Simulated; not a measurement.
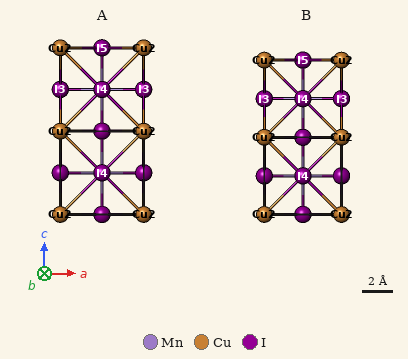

Two geometries of solid MnCuI$_{3}$ (a generated structure, set up in Pm-3m) (coarse preliminary run), drawn at one scale. One is the start of a relaxation, the other its converged end. Style: ball-and-stick. Shown: the cell of the calculation, repeated 1 × 1 × 2 with one cell outlined, along the b axis.

Computed with DFT PBE, scalar-relativistic, plane waves, PAW. (plane-wave cutoff 420 eV; k-point mesh 4 × 4 × 4; occupations gaussian; smearing width 0.1 eV; collinear spin; cell and atoms relaxed; force threshold 0.04 eV/Å; at most 70 steps)

Q: Which of the two is the end point?

A: Structure A is the relaxed one. No atom moves by more than 0.005 Å relative to the cell. The volume changes by +25.9 %, with a = b = c 5.185 → 5.598 Å (+8.0 %). Among the contacts that change: Cu–I 3.666 → 3.958 Å, I–Mn 2.592 → 2.799 Å. The space group stays Pm-3m (No. 221). The energy falls by 172 meV per atom in 2 accepted moves (3 points after the start). All forces vanish by symmetry, so only the cell relaxes. The pressure goes from 8.11 to 0.30 GPa. The SCF was repeated once at an unchanged geometry on a basis and grid sized afresh for the cell, which shifted the energy by 2.3 meV per atom at most. Cost: 57 s on 1 thread of Arm Neoverse V2, on a shared host, peak memory 0.55 GiB.
